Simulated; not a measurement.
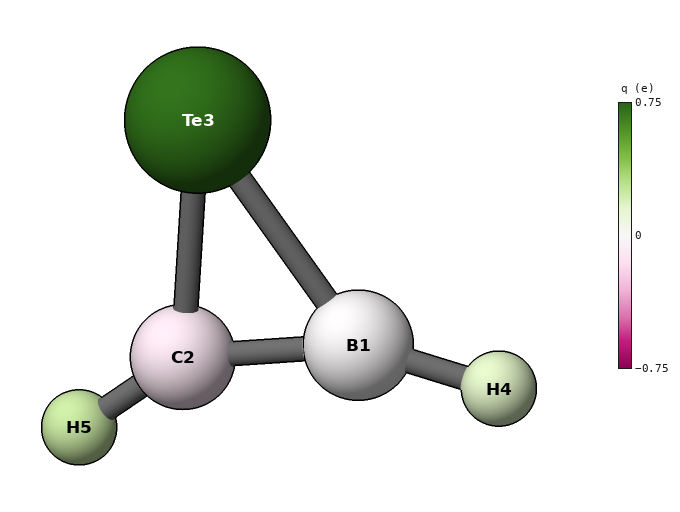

Atoms are coloured by their Mulliken charges. State: charge +1, singlet. The computed structure is the end point of a PBE0-D4/def2-TZVP optimisation. No frequency run is at hand to confirm it as a minimum. Method: RKS PBE0-D4/def2-TZVP, core potentials on Te.

Give the Mulliken charges atom by atom.

```csv
atom,value (e)
B1,−0.01
C2,−0.10
Te3,0.71
H4,0.17
H5,0.24
```

Mulliken values depend strongly on the basis set and can even reverse the polarity of a bond.

Time and hardware: a run of the PBE0-D4/def2-TZVP relaxation behind this (5 atoms in its input) needed 15 s on 2 threads of Arm Neoverse V2. The host was shared with other jobs. The program was a development build.
